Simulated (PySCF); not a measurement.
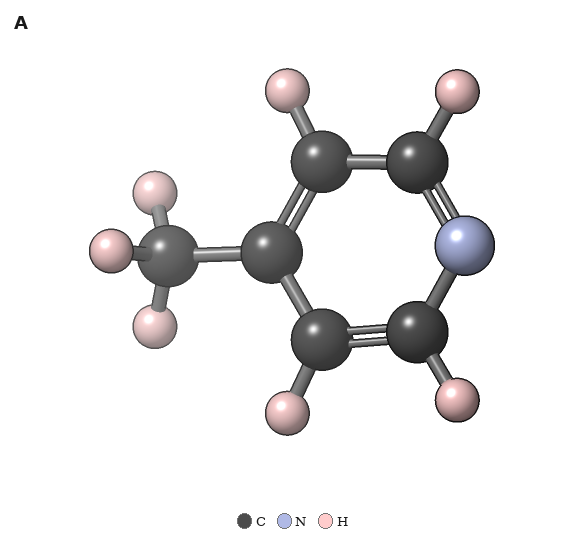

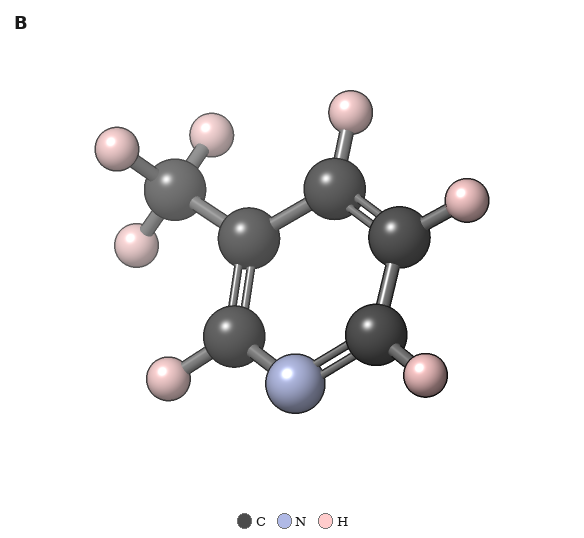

Atoms fade into the background with distance from the viewer. Computed geometry: PBE0-D3(BJ)/def2-SVP optimisation. No frequency run is at hand to confirm it as a minimum.

Question: Are A and B the same structure? If not, how do they differ?

Answer: No. They are constitutional isomers of C6H7N: A is Cc1ccncc1, B is Cc1cccnc1

Timing: of two timed runs behind this (PBE0-D3(BJ)/def2-SVP geometry optimisation; inputs of 14 atoms), the shorter needed 28 s of wall time and the longer 34 s, on one thread (processor not recorded).
